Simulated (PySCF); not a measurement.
# IrN₂⁺: relaxation and vibrations of the singlet

Aim: relax IrN₂⁺ as a singlet from a hand-made side-on geometry, check by its vibrations whether the end is a minimum, and collect its spectrum and constants.

The runs use PySCF 2.14.0; PBE0, basis Ir def2-TZVP with ECP60, N def2-TZVP, scalar-relativistic core potentials, no spin–orbit coupling, density fitting.

## 1. Where the work starts

3 atoms, charge 1, spin multiplicity 1.

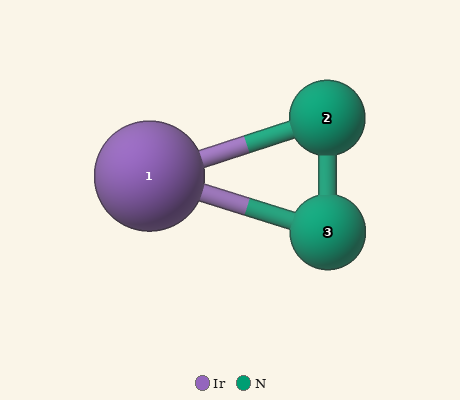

As it starts; iridium purple, nitrogen teal; atoms are numbered from 1 in the order of the file.

```xyz
3
charge 1 multiplicity 1
Ir    0.0000    0.0000    0.0000
N     0.6000    0.0000    1.8749
N    -0.6000    0.0000    1.8749
```

## 2. Finding the electronic state

The steps below are one call of a driver around PySCF. For each, scf.py gives the equivalent set-up of the SCF; relaxations use the driver's own optimiser. After this first run the driver tries any further starts and a stability analysis.

scf.py

```python
from pyscf import gto, scf, dft
mol = gto.M(atom='''
Ir     0.000000     0.000000     0.000000
N      0.600000     0.000000     1.874936
N     -0.600000     0.000000     1.874936''',
    basis={'Ir': 'def2-TZVP', 'N': 'def2-TZVP'},
    ecp={'Ir': 'def2-TZVP'},
    charge=1, spin=0)
mf = dft.RKS(mol, xc='PBE0')
mf.grids.atom_grid = (50, 194)
aux = {'Ir': 'def2-universal-JKFIT', 'N': 'def2-universal-JKFIT'}
mf = mf.density_fit(auxbasis=aux)
mf.conv_tol = 1e-08
mf.diis_space = 10
mf.max_cycle = 60
mf.init_guess = 'minao'
mf.verbose = 4
mf.kernel()
```

Run with:

```console
$ OMP_NUM_THREADS=2 python axn.py task.json out
```

Output:

```text
init E= -197.3052107318
  HOMO = -0.561279513429033  LUMO = -0.546968649994444  gap/eV = 0.38942
cycle= 1 E= -213.08879127411  delta_E= -15.8  |g|= 1.02  |ddm|=  8.6
  HOMO = -0.298931407725039  LUMO = -0.283596037563007  gap/eV = 0.41730
cycle= 2 E= -209.17933836853  delta_E= 3.91  |g|= 3.76  |ddm|= 2.56
  HOMO = -0.508250247906529  LUMO = -0.424300249095879  gap/eV = 2.28440
cycle= 3 E= -213.308473255643  delta_E= -4.13  |g|= 0.258  |ddm|= 2.32
  HOMO = -0.544746065497204  LUMO = -0.444387406318885  gap/eV = 2.73090
cycle= 4 E= -213.321608132563  delta_E= -0.0131  |g|= 0.141  |ddm|= 0.261
  HOMO = -0.528206632481428  LUMO = -0.428061286915742  gap/eV = 2.72509
cycle= 5 E= -213.325208085766  delta_E= -0.0036  |g|= 0.0147  |ddm|= 0.0866
  HOMO = -0.528435417302775  LUMO = -0.428193130148131  gap/eV = 2.72773
cycle= 6 E= -213.325285484698  delta_E= -7.74e-05  |g|= 0.00605  |ddm|= 0.0188
  HOMO = -0.529225956466428  LUMO = -0.428831466600885  gap/eV = 2.73187
cycle= 7 E= -213.325300588833  delta_E= -1.51e-05  |g|= 0.00213  |ddm|= 0.00905
  HOMO = -0.529246809964701  LUMO = -0.428822709457526  gap/eV = 2.73268
cycle= 8 E= -213.3253039763  delta_E= -3.39e-06  |g|= 0.000467  |ddm|= 0.00644
  HOMO = -0.529307378056941  LUMO = -0.42888244783407  gap/eV = 2.73270
cycle= 9 E= -213.325304191728  delta_E= -2.15e-07  |g|= 0.000166  |ddm|= 0.00145
  HOMO = -0.529306813391803  LUMO = -0.428891494422579  gap/eV = 2.73244
cycle= 10 E= -213.32530423294  delta_E= -4.12e-08  |g|= 4.64e-05  |ddm|= 0.000763
  HOMO = -0.529308599326659  LUMO = -0.428895388964619  gap/eV = 2.73238
cycle= 11 E= -213.325304235848  delta_E= -2.91e-09  |g|= 1.28e-05  |ddm|= 0.000282
  HOMO = -0.529312687476903  LUMO = -0.428898560988785  gap/eV = 2.73241
Extra cycle  E= -213.325304235649  delta_E= 1.98e-10  |g|= 3.18e-05  |ddm|= 2.93e-05
converged SCF energy = -213.325304235649
```

This step, with its further starts and checks, needed 10 s of wall time on 2 threads of Intel Xeon Platinum 8488C (Sapphire Rapids), shared host.

Energies from each starting density:

```csv
start,energy (Eh)
the minimal-basis guess,-213.325304
a thermally smeared density,-213.325304
a smeared PBE density,-213.325304
```

The test of internal stability and the other starts found no lower closed-shell solution.

## 3. Side-on start, singlet: relaxation

The program finds C2v symmetry in the start, which this walk keeps. Threshold on the gradient: 0.0003 Eh/bohr, with a further test on the energy change.

Changes to scf.py since step 2:

```diff
@@ -3,3 +3,3 @@
-Ir     0.000000     0.000000     0.000000
-N      0.600000     0.000000     1.874936
-N     -0.600000     0.000000     1.874936''',
+Ir     0.000000     0.000000    -0.237634
+N      0.600000     0.000000     1.637302
+N     -0.600000     0.000000     1.637302''',
@@ -16 +15,0 @@
-mf.init_guess = 'minao'
```

Steps of the walk:

```csv
step,energy (Eh),change (kJ/mol),largest symmetric gradient (Eh/bohr)
0,-213.325304,0.00,0.07570
1,-213.328584,-8.61,0.05741
2,-213.330487,-13.61,0.01040
3,-213.330807,-14.45,0.00454
4,-213.330893,-14.67,0.00044
5,-213.330893,-14.67,0.00004
```

The walk took 12 s.

Positions (Å) and forces (eV/Å) along the way:

```
step 0
Ir   0.000   0.000  -0.238   0.000   0.000  -0.643
N    0.600   0.000   1.637  -3.892   0.000   0.321
N   -0.600   0.000   1.637   3.892   0.000   0.321
step 1
Ir   0.000   0.000  -0.255   0.000   0.000  -1.364
N    0.561   0.000   1.646   2.952   0.000   0.682
N   -0.561   0.000   1.646  -2.952   0.000   0.682
step 3
Ir   0.000   0.000  -0.281   0.000   0.000  -0.233
N    0.572   0.000   1.659  -0.160   0.000   0.117
N   -0.572   0.000   1.659   0.160   0.000   0.117
step 5
Ir   0.000   0.000  -0.292   0.000   0.000  -0.002
N    0.570   0.000   1.665   0.002   0.000   0.001
N   -0.570   0.000   1.665  -0.002   0.000   0.001
```

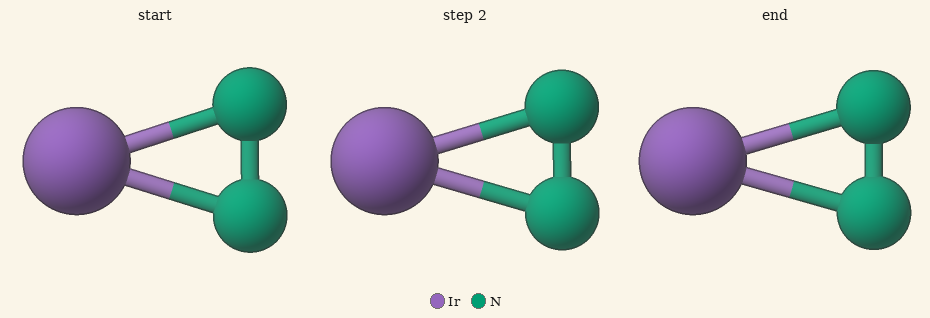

Start and end of the relaxation, with a step between.

After 5 steps and 14.7 kJ/mol it ends at C2v: Ir–N 2.038 Å (×2), N–N 1.140 Å; Ir–N–N 73.8° (×2), N–Ir–N 32.5°.

## 4. Is it a minimum? Harmonic modes

On the finer grid the gradient is checked again; gradients at displacements of ±0.02 bohr then give force constants and infrared intensities.

Changes to scf.py since step 3:

```diff
@@ -3,3 +3,3 @@
-Ir     0.000000     0.000000    -0.237634
-N      0.600000     0.000000     1.637302
-N     -0.600000     0.000000     1.637302''',
+Ir     0.000000     0.000000    -0.248076
+N      0.570127     0.000000     1.708960
+N     -0.570127     0.000000     1.708960''',
@@ -10 +10 @@
-mf.grids.atom_grid = (50, 194)
+mf.grids.atom_grid = (75, 302)
@@ -13 +13 @@
-mf.conv_tol = 1e-08
+mf.conv_tol = 1e-10
```

This SCF starts from the last density.

Log of the central SCF (cycles and frontier levels):

```text
init E= -213.330855802999
  HOMO = -0.520395802392371  LUMO = -0.424675100212635  gap/eV = 2.60469
cycle= 1 E= -213.330855802956  delta_E= 4.31e-11  |g|= 1.52e-05  |ddm|= 1.54e-05
  HOMO = -0.520390831036097  LUMO = -0.424671121510951  gap/eV = 2.60467
cycle= 2 E= -213.330855802728  delta_E= 2.28e-10  |g|= 3.45e-05  |ddm|= 3.44e-05
  HOMO = -0.520394236810235  LUMO = -0.42467383526391  gap/eV = 2.60468
cycle= 3 E= -213.330855803011  delta_E= -2.82e-10  |g|= 3.23e-07  |ddm|= 2.41e-05
  HOMO = -0.520394239101755  LUMO = -0.424673834823205  gap/eV = 2.60468
cycle= 4 E= -213.330855803011  delta_E= -2.27e-13  |g|= 9.24e-08  |ddm|= 3.58e-07
  HOMO = -0.520394232183729  LUMO = -0.424673826714974  gap/eV = 2.60468
Extra cycle  E= -213.330855803009  delta_E= 1.71e-12  |g|= 5.83e-08  |ddm|= 3.52e-07
converged SCF energy = -213.330855803009
```

The whole step took 29 s.

Geometry: C2v; Ir–N 2.038 Å (×2), N–N 1.140 Å; Ir–N–N 73.8° (×2), N–Ir–N 32.5°.

Harmonic modes (main isotopes):

| symmetry | ω (cm⁻¹) | IR (km/mol) | μ (u) |
| --- | --- | --- | --- |
| a1 | 394 | 15.6 | 15.86 |
| b2 | 452 | 0.1 | 14.15 |
| a1 | 2045 | 34.5 | 14.01 |

No imaginary mode, so this is a minimum.

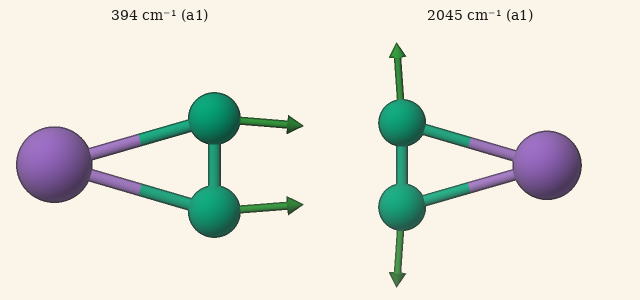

Displacements of 2 of the modes, as arrows (one member where a mode is degenerate).

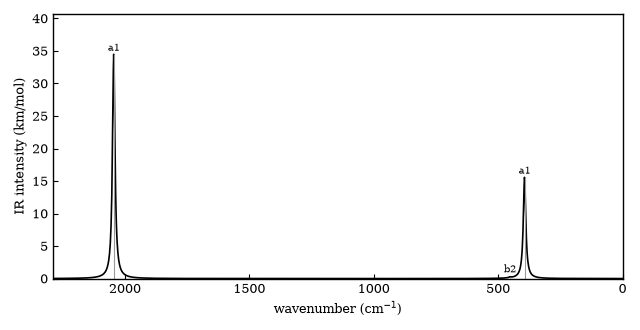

The harmonic infrared spectrum (widths in cm⁻¹). Lines are broadened to a width of 12 cm⁻¹ (Lorentzian).

Properties at this point:

```yaml
Dipole_moment_about_the_centre_of_mass: 0.88 D
Highest_occupied_level: -14.16 eV
Lowest_empty_level: -11.56 eV
Rotational_constants: 1.852, 0.18, 0.164 cm⁻¹
Zero-point_energy: 17.3 kJ/mol
Principal_polarisabilities: 21.5, 24.4, 40.5 bohr³
Principal_traceless_quadrupole_moments_about_the_centre_of_mass: -3.54, -1.97, 5.51 D Å
Entropy_at_298.15_K_and_1_bar: 273.7 J/(mol K)
Heat_capacity_Cp_at_298.15_K: 45.2 J/(mol K)
Enthalpy_at_298.15_K_above_0_K: 11.43 kJ/mol
Rotational_symmetry_number: 2
```

Populations by atom (charges in e):

```json
{"atom": "Ir1", "Mulliken": "0.93", "Löwdin": "0.79", "polar tensor": "0.74", "Mayer order to Ir1": "–"}
{"atom": "N2,3", "Mulliken": "0.04", "Löwdin": "0.10", "polar tensor": "0.13", "Mayer order to Ir1": "0.70"}
```

Mulliken populations on Ir1 (outside its core potential): s 2.16, p 6.07, d 7.83, f 0.01.

## 5. A spin-polarised start

A stability analysis found the closed shell of the lowest minimum unstable towards spin polarisation, so the unrestricted solution is followed.

The program finds C2v symmetry in the start, which may break.

Changes to scf.py since step 4:

```diff
@@ -3,3 +3,3 @@
-Ir     0.000000     0.000000    -0.248076
-N      0.570127     0.000000     1.708960
-N     -0.570127     0.000000     1.708960''',
+Ir     0.000000     0.000000    -0.248039
+N      0.570127     0.000000     1.708997
+N     -0.570127     0.000000     1.708997''',
@@ -9,2 +9,2 @@
-mf = dft.RKS(mol, xc='PBE0')
-mf.grids.atom_grid = (75, 302)
+mf = dft.UKS(mol, xc='PBE0')
+mf.grids.atom_grid = (50, 194)
@@ -13 +13 @@
-mf.conv_tol = 1e-10
+mf.conv_tol = 1e-08
```

Energy and gradient, step by step:

```csv
step,energy (Eh),change (kJ/mol),largest gradient (Eh/bohr)
0,-213.363318,0.00,0.02301
1,-213.364607,-3.38,0.01494
2,-213.365356,-5.35,0.00965
3,-213.365399,-5.46,0.00220
4,-213.365400,-5.47,0.00004
```

The walk took 14 s.

Positions (Å) and forces (eV/Å) along the way:

```
step 0
Ir   0.000   0.000  -0.248   0.000   0.000  -1.183
N    0.570   0.000   1.709  -0.600   0.000   0.592
N   -0.570   0.000   1.709   0.600   0.000   0.592
step 1
Ir   0.000   0.000  -0.271   0.000   0.000  -0.768
N    0.564   0.000   1.720   0.348   0.000   0.384
N   -0.564   0.000   1.720  -0.348   0.000   0.384
step 2
Ir   0.000   0.000  -0.308   0.000   0.000  -0.005
N    0.565   0.000   1.739  -0.496   0.000   0.002
N   -0.565   0.000   1.739   0.496   0.000   0.002
step 3
Ir   0.000   0.000  -0.312   0.000   0.000  -0.005
N    0.562   0.000   1.741   0.113   0.000   0.002
N   -0.562   0.000   1.741  -0.113   0.000   0.003
step 4
Ir   0.000   0.000  -0.311   0.000   0.000  -0.001
N    0.562   0.000   1.741  -0.002   0.000   0.001
N   -0.562   0.000   1.741   0.002   0.000   0.001
```

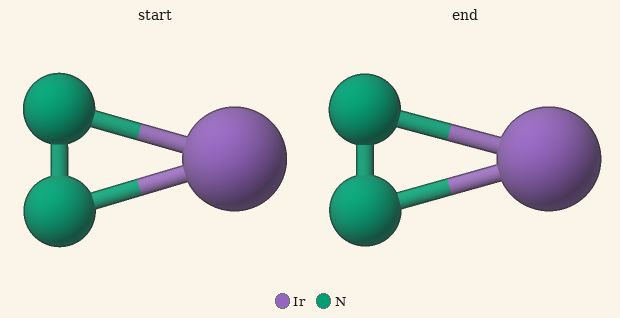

Start and end of the relaxation.

After 4 steps and 5.5 kJ/mol it ends at C2v: Ir–N 2.128 Å (×2), N–N 1.125 Å; Ir–N–N 74.7° (×2), N–Ir–N 30.6°.

## 6. Is it a minimum? Harmonic modes

The same treatment as at the point before.

Changes to scf.py since step 5:

```diff
@@ -3,3 +3,3 @@
-Ir     0.000000     0.000000    -0.248039
-N      0.570127     0.000000     1.708997
-N     -0.570127     0.000000     1.708997''',
+Ir     0.000000     0.000000    -0.260209
+N      0.562226     0.000000     1.792155
+N     -0.562228    -0.000000     1.792154''',
@@ -10 +10 @@
-mf.grids.atom_grid = (50, 194)
+mf.grids.atom_grid = (75, 302)
@@ -13 +13 @@
-mf.conv_tol = 1e-08
+mf.conv_tol = 1e-10
```

SCF at the final geometry:

```text
init E= -213.365364885433
[... the frontier-level lines of each cycle are left out ...]
cycle= 1 E= -213.365364885433  delta_E= -5.68e-13  |g|= 1.74e-06  |ddm|= 2.89e-06
Extra cycle  E= -213.365364885431  delta_E= 1.88e-12  |g|= 3.15e-06  |ddm|= 4.13e-06
converged SCF energy = -213.365364885431  <S^2> = 0.99120084  2S+1 = 2.2281839
```

The whole step needed 50 s of wall time on 2 threads of Intel Xeon Platinum 8488C (Sapphire Rapids), shared host.

Geometry: C2v; Ir–N 2.128 Å (×2), N–N 1.124 Å; Ir–N–N 74.7° (×2), N–Ir–N 30.6°.

Harmonic modes (main isotopes):

| symmetry | ω (cm⁻¹) | IR (km/mol) |
| --- | --- | --- |
| a1 | 333 | 11.6 |
| b2 | 336 | 0.1 |
| a1 | 2162 | 27.6 |

Every mode is real; the point is a minimum.

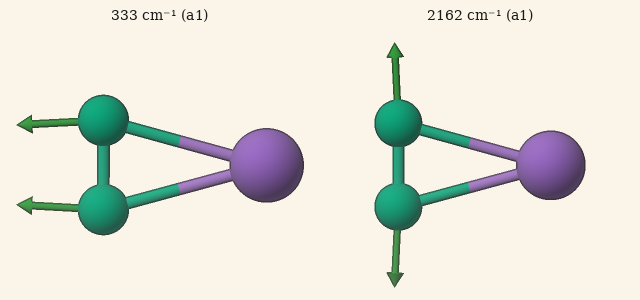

Displacements of 2 of the modes, as arrows (one member where a mode is degenerate).

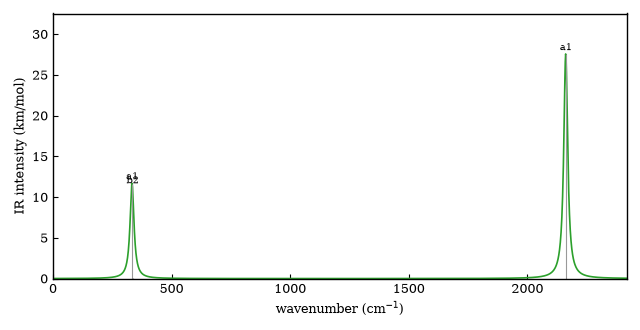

The harmonic infrared spectrum (widths in cm⁻¹). Lines are broadened to a width of 20 cm⁻¹ (Lorentzian).

Constants and moments:

```yaml
Dipole_moment_about_the_centre_of_mass: 0.66 D
Highest_occupied_level: -14.64 eV
Lowest_empty_level: -10.69 eV
Rotational_constants: 1.904, 0.1636, 0.1507 cm⁻¹
Zero-point_energy: 16.9 kJ/mol
Principal_polarisabilities: 22.9, 25.9, 39.5 bohr³
Principal_traceless_quadrupole_moments_about_the_centre_of_mass: -3.45, -2.42, 5.87 D Å
Entropy_at_298.15_K_and_1_bar: 277.2 J/(mol K)
Heat_capacity_Cp_at_298.15_K: 46.7 J/(mol K)
Enthalpy_at_298.15_K_above_0_K: 11.91 kJ/mol
Rotational_symmetry_number: 2
Spin_squared_⟨S²⟩: 0.991
```

Populations by atom (charges in e):

| atom | Mulliken | Löwdin | polar tensor | spin (Mulliken) | Mayer order to Ir1 |
| --- | --- | --- | --- | --- | --- |
| Ir1 | 0.92 | 0.80 | 0.75 | 0.00 | – |
| N2,3 | 0.04 | 0.10 | 0.13 | 0.00 | 0.54 |

Outer orbital energies (eV). α occupied: -22.76, -21.19, -19.97, -18.61, -15.43, -15.13, -14.73, -14.64; empty: -10.52, -9.61, -7.53, -7.19. β occupied: -22.74, -21.19, -19.98, -18.52, -15.26, -15.10, -14.72, -14.67; empty: -10.69, -9.55, -7.41, -7.19.

Mulliken populations on Ir1 (outside its core potential): s 2.31, p 6.06, d 7.70, f 0.01.

## 7. The points found, side by side

| spin | group | bonds | imaginary modes (cm⁻¹) | ΔE (kJ/mol) | with zero-point energy |
| --- | --- | --- | --- | --- | --- |
| broken-symmetry (Ms = 0) | C2v | Ir–N 2.128 Å (×2), N–N 1.124 Å | none | 0.0 | 0.0 |
| singlet | C2v | Ir–N 2.038 Å (×2), N–N 1.140 Å | none | 90.6 | 91.0 |

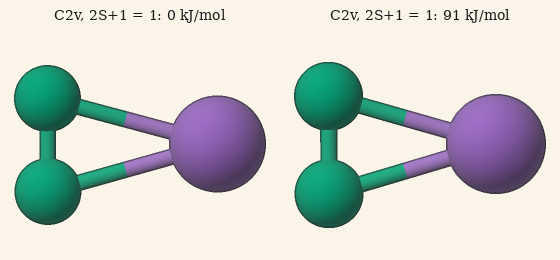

The points, lowest first (iridium purple, nitrogen teal).

## 8. What came out

| quantity | value |
| --- | --- |
| minimum | broken-symmetry (Ms = 0), C2v |
| geometry | Ir–N 2.128 Å (×2), N–N 1.124 Å; Ir–N–N 74.7° (×2), N–Ir–N 30.6° |
| wavenumbers (cm⁻¹) | 333 (a1), 336 (b2), 2162 (a1) |
| dipole moment (centre of mass) | 0.66 D |
| highest occupied, lowest empty level (either spin) | -14.64, -10.69 eV |
| polar-tensor charge of Ir1 | +0.75 e |
| zero-point energy | 16.9 kJ/mol |
| entropy at 298.15 K | 277.2 J/(mol K) |
| ⟨S²⟩ | 0.991 |

**Reading.** The side-on start keeps its C2v symmetry and ends in a minimum. The determinant is spin-contaminated (⟨S²⟩ = 0.99 against 0.00), so it is no pure spin state. The strongest infrared band lies at 2162 cm⁻¹ (a1). Other starts or spin states, not run here, may lie lower. The determinant is spin-contaminated (⟨S²⟩ = 0.99, pure value 0.00). Spin–orbit coupling, left out here, can matter for elements this heavy.

The search up to here took 2 min.
